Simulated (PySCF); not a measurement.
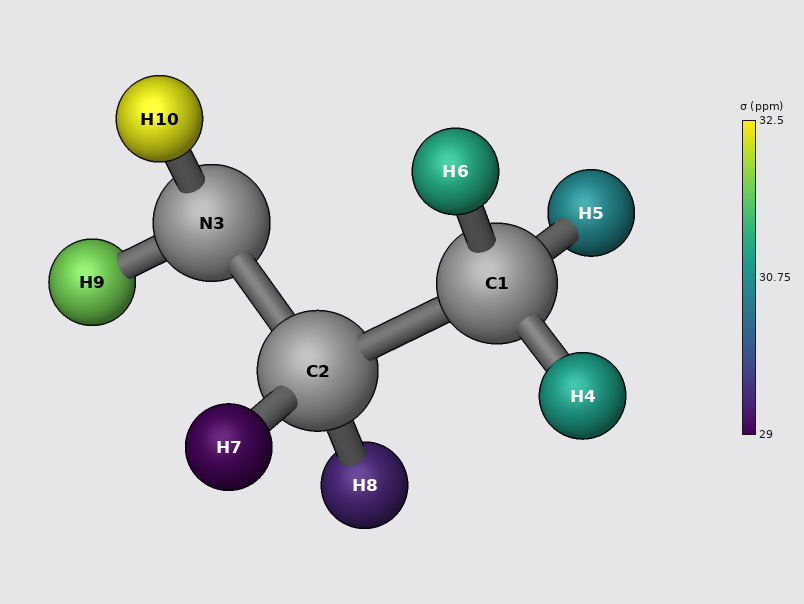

Atoms are coloured by their isotropic NMR shieldings (H only, the others grey). Computed geometry: PBE0-D3(BJ)/def2-SVP optimisation. No frequency run is at hand to confirm it as a minimum. Method: GIAO PBE0/6-31G* NMR shielding, non-relativistic, gas phase (PySCF 2.14.0).

Which H atom is the most shielded (lowest chemical shift)?

Answer. H10 (32.34 ppm).

Which H atom is the least shielded (highest chemical shift)?

Answer. H7 (29.05 ppm).

How wide is the range of H shifts?

Answer. 3.29 ppm.

List the isotropic NMR shieldings of the H atoms.

| atom | σ (ppm) |
| --- | --- |
| H4 | 30.98 |
| H5 | 30.64 |
| H6 | 31.14 |
| H7 | 29.05 |
| H8 | 29.38 |
| H9 | 31.77 |
| H10 | 32.34 |

Time and hardware: the PBE0/6-31G* NMR shielding run behind this (10 atoms in its input) took 2.9 s of wall time on one thread (processor not recorded).
